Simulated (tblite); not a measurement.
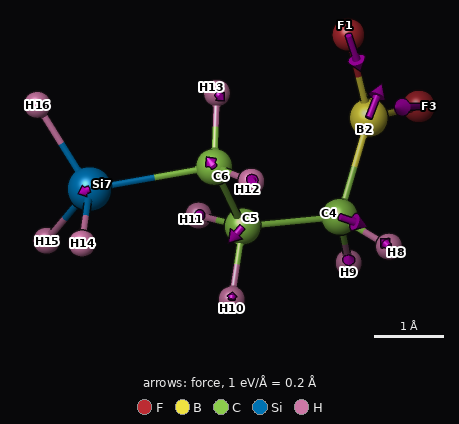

Starting geometry of C3H9BF2Si with the computed forces as purple arrows. A ball-and-stick model, seen at a tilt.

Method: tblite, GFN2-xTB geometry optimisation, gas phase. 

Q: What follows when this structure is relaxed?

A: It isn't relaxed: the largest force vector, on F3, is 3.71 eV/Å. The final displacements follow the starting forces only in part (cosine between the two patterns 0.43). Over 190 geometry steps the energy falls by 21.9 kcal/mol. The atom that moves furthest after the best rigid fit is F3 (1.78 Å). By element the largest moves are F 1.78 Å, H 0.93 Å, C 0.24 Å, Si 0.15 Å, B 0.12 Å. Some distances before and after: B2–F3 1.469 → 1.318 Å, F1–B2 1.432 → 1.320 Å, C4–C5 1.488 → 1.537 Å, C4–H9 1.135 → 1.095 Å. Among the angles between lasting bonds that change: H12–C6–H13 111.7° → 106.3°, Si7–C6–H13 104.3° → 109.6°, C5–C6–H12 114.0° → 109.0°. Among other motions, groups turn about B2–C4 by about 110°, C6–Si7 by about 45°.

Timing: the GFN2-xTB geometry optimisation behind this (16 atoms in its input) took 1.1 s (wall time) on one thread of Arm Neoverse V1, with a peak memory of 0.18 GiB. The host was shared with other jobs, which can slow a run.
